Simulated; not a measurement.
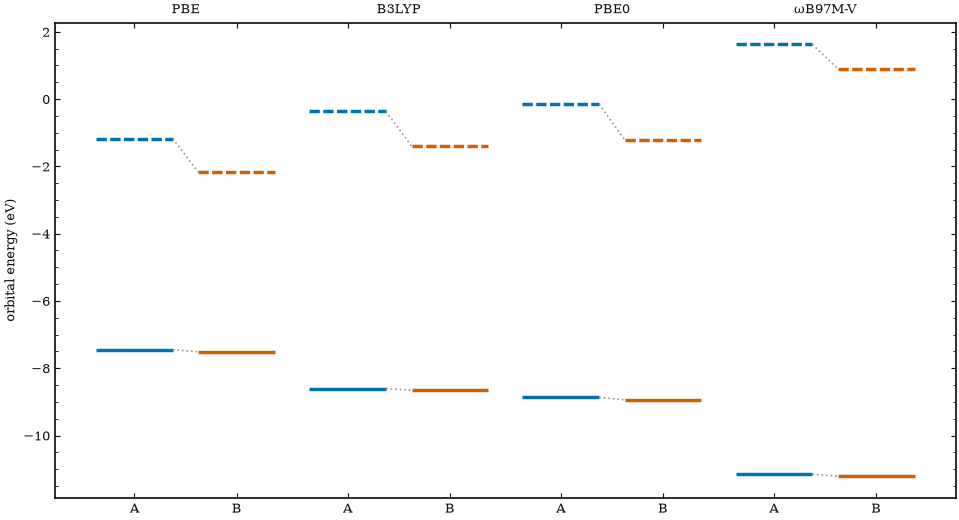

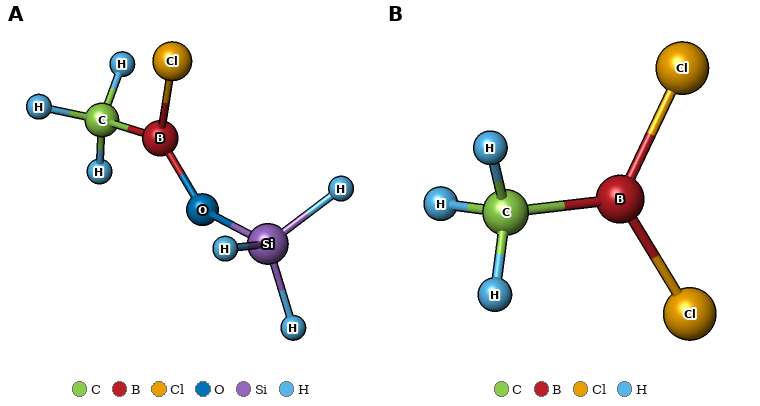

One change: A, CH₆BClOSi (SMILES CB(Cl)O[SiH3]), becomes B, CH₃BCl₂ (SMILES CB(Cl)Cl). SiH₃O (bound through O) on B is replaced by Cl. HOMO (solid) and LUMO (dashed) computed in def2-TZVPP at PBE0-D4/def2-TZVP geometries, both minima by their frequencies, gas phase. Empty levels above zero depend strongly on the basis.

> What does the change do to HOMO and LUMO?

PBE: the HOMO falls by 0.06 eV, the LUMO falls by 1.00 eV, and the separation goes from 6.28 to 5.34 eV. B3LYP: the HOMO falls by 0.05 eV, the LUMO falls by 1.03 eV, and the separation goes from 8.24 to 7.26 eV. PBE0: the HOMO falls by 0.07 eV, the LUMO falls by 1.06 eV, and the separation goes from 8.71 to 7.73 eV. ωB97M-V: the HOMO falls by 0.06 eV, the LUMO falls by 0.73 eV, and the separation goes from 12.78 to 12.11 eV.

> Do the functionals agree on the effect?

They agree on the direction for both levels; the HOMO shift lies between −0.07 and −0.05 eV and the LUMO shift between −1.06 and −0.73 eV, while the separations themselves differ by up to 6.8 eV between functionals.

Caveats: one conformer of each flexible molecule.
